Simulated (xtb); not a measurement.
# triplet CH3BrGe at GFN0-xTB

Aim: energy and gradient of triplet CH3BrGe. 

The calculation is run with xtb 6.7.1.

15 further runs of the same task are left out: 15 set aside as unsound or not needed.

**1. The structure to begin with**

The species is CH3BrGe (6 atoms), meant as a triplet with charge 0. As SMILES of the parent species, `[CH3][Ge][Br]`. Geometry: relaxed at PBE0-D4/def2-TZVP. That shape belongs to the parent species and isn't relaxed for this state.

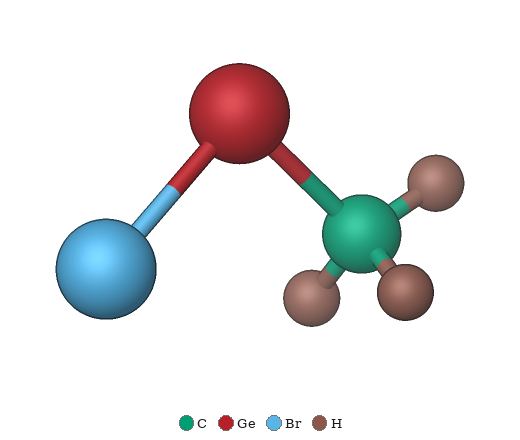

The structure, seen from a chosen angle (carbon teal, germanium red, bromine blue, hydrogen brown).

**2. Energy and forces at GFN0-xTB**

Input file input.inp:

```
$chrg 0
$spin 2
$end
```

Input file mol.xyz:

```xyz
6

C     -0.42760000     0.39900000    -0.27070000
Ge     0.17080000    -0.35630000     1.46460000
Br     1.88440000    -1.71510000     0.58380000
H      0.40160000     0.93620000    -0.74120000
H     -1.26970000     1.08080000    -0.13360000
H     -0.71730000    -0.40860000    -0.94920000
```

Command:

```
$ xtb mol.xyz --json -I input.inp --gfn0 --grad | tee run.log
```

What it wrote:

```text
* xtb version 6.7.1
   ID    Z sym.   atoms
    1    6 C      1
    2   32 Ge     2
    3   35 Br     3
    4    1 H      4-6

           -------------------------------------------------
          |                Calculation Setup                |
           -------------------------------------------------

          program call               : xtb mol.xyz --json -I input.inp --gfn0 --grad
          coordinate file            : mol.xyz
          omp threads                :                     1

########################################################################
[WARNING] Please study the warnings concerning your input carefully
-1- prog_main_parseArguments: The use of '--gfn0' is discouraged, please use '--gfn 0' next time
########################################################################

           -------------------------------------------------
          |                 G F N 0 - x T B                 |
           -------------------------------------------------

      * Hamiltonian:
        H0-scaling (s, p, d)           2.000000    2.486800    2.270000
        zeta-weighting                 1.000000
      * Dispersion:
        s8                             2.850000
        a1                             0.800000
        a2                             4.600000
        s9                             0.000000
      * Repulsion:
        kExp                           1.500000
        rExp                           1.000000
      * Coulomb:
        alpha                          0.000000
        third order                    atomic
        anisotropic                    false
      * Polar bond correction:
        rad-shift                      0.053700
        strength                      -0.012900
        en-exp                         3.484700
        en-scale                       0.509700

          ...................................................
          :                      SETUP                      :
          :.................................................:
          :  # basis functions                  30          :
          :  # atomic orbitals                  28          :
          :  # shells                           14          :
          :  # electrons                        18          :
          :  electronic temp.          300.0000000     K    :
          :  accuracy                    1.0000000          :
          :  -> integral cutoff          0.2500000E+02      :
          :  -> integral neglect         0.1000000E-07      :
          ...................................................
  Checking positiv definite overlap ...  done.

         #    Occupation            Energy/Eh            Energy/eV
      -------------------------------------------------------------
         1        2.0000           -0.7307997             -19.8861
       ...           ...                  ...                  ...
         4        2.0000           -0.5307767             -14.4432
         5        2.0000           -0.5282663             -14.3749
         6        2.0000           -0.4521215             -12.3029
         7        2.0000           -0.4311888             -11.7332
         8        2.0000           -0.4283049             -11.6548
         9        1.0000           -0.4021385             -10.9427
        10        1.0000           -0.3077987              -8.3756 (HOMO)
        11                         -0.2080224              -5.6606 (LUMO)
        12                         -0.1623820              -4.4186
        13                         -0.1184472              -3.2231
        14                         -0.1171490              -3.1878
        15                         -0.1060088              -2.8846
       ...                                ...                  ...
        28                          0.9790514              26.6413
      -------------------------------------------------------------
                  HL-Gap            0.0997763 Eh            2.7151 eV
             Fermi-level            0.0000000 Eh            0.0000 eV

 EHT (total)                   0 d,  0 h,  0 min,  0.002 sec
 EHT setup                      ...        0 min,  0.000 sec (  3.186%)
 Coordination number            ...        0 min,  0.000 sec (  2.490%)
 EEQ model density              ...        0 min,  0.000 sec (  1.621%)
 D4 Dispersion                  ...        0 min,  0.000 sec (  6.144%)
 Integral evaluation            ...        0 min,  0.000 sec ( 27.572%)
 Cholesky factorization         ...        0 min,  0.000 sec (  1.321%)
 Zeroth order Hamiltonian       ...        0 min,  0.000 sec ( 12.129%)
 Gradient calculation           ...        0 min,  0.001 sec ( 38.549%)

         :::::::::::::::::::::::::::::::::::::::::::::::::::::
         ::                     SUMMARY                     ::
         :::::::::::::::::::::::::::::::::::::::::::::::::::::
         :: total energy              -9.368838919579 Eh    ::
         :: gradient norm              0.027127439291 Eh/a0 ::
         :: HOMO-LUMO gap              2.715052263198 eV    ::
         ::.................................................::
         :: H0 energy                 -9.328133595471 Eh    ::
         :: repulsion energy           0.065506903164 Eh    ::
         :: electrostat energy        -0.105014462477 Eh    ::
         :: -> Gsolv                   0.000000000000 Eh    ::
         ::    -> Gsasa                0.000000000000 Eh    ::
         ::    -> Gshift               0.000000000000 Eh    ::
         :: dispersion energy         -0.001197764795 Eh    ::
         :: short-range corr.          0.000000000000 Eh    ::
         :: add. restraining           0.000000000000 Eh    ::
         :: total charge               0.000000000000 e     ::
         :::::::::::::::::::::::::::::::::::::::::::::::::::::

           -------------------------------------------------
          |                Property Printout                |
           -------------------------------------------------

    * Orbital Energies and Occupations

         #    Occupation            Energy/Eh            Energy/eV
      -------------------------------------------------------------
         1        2.0000           -0.7307997             -19.8861
         2        2.0000           -0.6253677             -17.0171
         3        2.0000           -0.5822726             -15.8444
         4        2.0000           -0.5307767             -14.4432
         5        2.0000           -0.5282663             -14.3749
         6        2.0000           -0.4521215             -12.3029
         7        2.0000           -0.4311888             -11.7332
         8        2.0000           -0.4283049             -11.6548
         9        1.0000           -0.4021385             -10.9427
        10        1.0000           -0.3077987              -8.3756 (HOMO)
        11                         -0.2080224              -5.6606 (LUMO)
        12                         -0.1623820              -4.4186
        13                         -0.1184472              -3.2231
        14                         -0.1171490              -3.1878
        15                         -0.1060088              -2.8846
        16                         -0.0456905              -1.2433
        17                         -0.0437233              -1.1898
        18                         -0.0361995              -0.9850
        19                         -0.0125870              -0.3425
        20                          0.0448000               1.2191
        21                          0.1218808               3.3165
       ...                                ...                  ...
        28                          0.9790514              26.6413
      -------------------------------------------------------------
                  HL-Gap            0.0997763 Eh            2.7151 eV
             Fermi-level            0.0000000 Eh            0.0000 eV

     #   Z          covCN         q      C6AA      α(0)
     1   6 C        3.657    -0.702    43.833     9.608
     2  32 Ge       1.720     0.530   271.853    33.927
     3  35 Br       0.837    -0.363   190.579    22.272
     4   1 H        0.924     0.186     1.172     1.693
     5   1 H        0.924     0.162     1.312     1.791
     6   1 H        0.924     0.188     1.163     1.686

 Mol. C6AA /au·bohr⁶  :       1591.693303
 Mol. C8AA /au·bohr⁸  :      97760.871610
 Mol. α(0) /au        :         70.977332

Wiberg/Mayer (AO) data.
largest (>0.10) Wiberg bond orders for each atom

 ---------------------------------------------------------------------------
     #   Z sym  total        # sym  WBO       # sym  WBO       # sym  WBO
 ---------------------------------------------------------------------------
     1   6 C    3.923 --     5 H    0.943     2 Ge   0.940     6 H    0.931
                             4 H    0.930     3 Br   0.180
     2  32 Ge   2.621 --     3 Br   1.530     1 C    0.940
     3  35 Br   1.726 --     2 Ge   1.530     1 C    0.180
     4   1 H    0.988 --     1 C    0.930
     5   1 H    0.983 --     1 C    0.943
     6   1 H    0.988 --     1 C    0.931
 ---------------------------------------------------------------------------

Topologies differ in total number of bonds
Writing topology from bond orders to xtbtopo.mol

 dipole moment from electron density (au)
     X       Y       Z
   0.1078   0.0228  -0.8189  total (Debye):    2.100

           -------------------------------------------------
          | TOTAL ENERGY               -9.368838919579 Eh   |
          | GRADIENT NORM               0.027127439291 Eh/α |
          | HOMO-LUMO GAP               2.715052263198 eV   |
           -------------------------------------------------

------------------------------------------------------------------------
------------------------------------------------------------------------
 total:
 * wall-time:     0 d,  0 h,  0 min,  0.012 sec
 *  cpu-time:     0 d,  0 h,  0 min,  0.012 sec
 * ratio c/w:     1.000 speedup
 SCF:
 * wall-time:     0 d,  0 h,  0 min,  0.002 sec
 *  cpu-time:     0 d,  0 h,  0 min,  0.002 sec
 * ratio c/w:     0.999 speedup
```

Standard error:

```text
normal termination of xtb
```

Wall time 0.043 s (1 thread of Intel Xeon Platinum 8488C (Sapphire Rapids), shared host).

**3. Summary of results**

Level: GFN0-xTB.

```
                      quantity         value
                  total energy   -9.36884 Eh
                 dipole moment        2.10 D
   HOMO energy (partly filled)      -8.38 eV
                   LUMO energy      -5.66 eV
             dispersion energy  -3.14 kJ/mol
      largest force on an atom    0.977 eV/Å
mean polarisability (D4 model)    71.0 bohr³
```
